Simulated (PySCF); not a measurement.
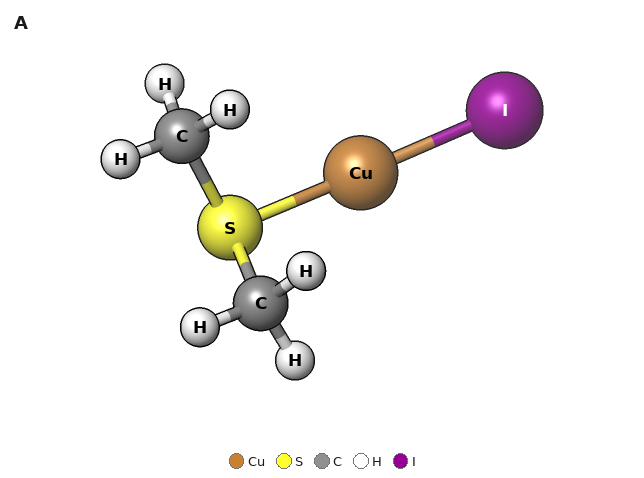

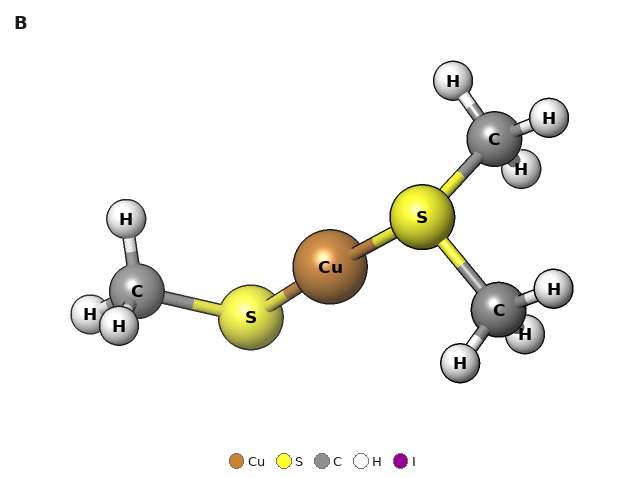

Two related species, optimised with PBE0-D3(BJ)/def2-SVP; properties computed with PySCF 2.14.0. Both: charge 0, singlet.

> What are A and B?

A is Cu(SMe2)I, B is Cu(SMe2)(SMe).

Compare them. With ωB97X-D/def2-SVPD, core potentials on I: dipole moment (D), HOMO–LUMO gap (eV), HOMO energy (Kohn–Sham orbital) (eV), lowest vertical singlet excitation (eV), mean static polarisability (bohr³). With PBE0-D3(BJ)/def2-SVP: mean Cu–S length (Å).

| quantity | A | B |
| --- | --- | --- |
| dipole moment (D) | 8.65 | 7.55 |
| HOMO–LUMO gap (eV) | 8.83 | 8.06 |
| HOMO energy (Kohn–Sham orbital) (eV) | −7.92 | −6.95 |
| lowest vertical singlet excitation (eV) | 4.92 | 4.21 |
| mean static polarisability (bohr³) | 108.4 | 107.6 |
| mean Cu–S length (Å) | 2.212 | 2.180 |

Each is one conformer, and no frequency run is at hand to confirm it as a minimum.

Wall times with 11 to 15 atoms in the input: PBE0-D3(BJ)/def2-SVP geometry optimisation (2 runs), 88 s to 3.5 min each; TDDFT wB97X-D/def2-SVPD (2 runs), 79 s to 5.8 min each. They ran on one thread of Arm Neoverse V1 or Intel Xeon at 2.5 GHz. This isn't a like-for-like benchmark. The hosts were shared with other jobs.
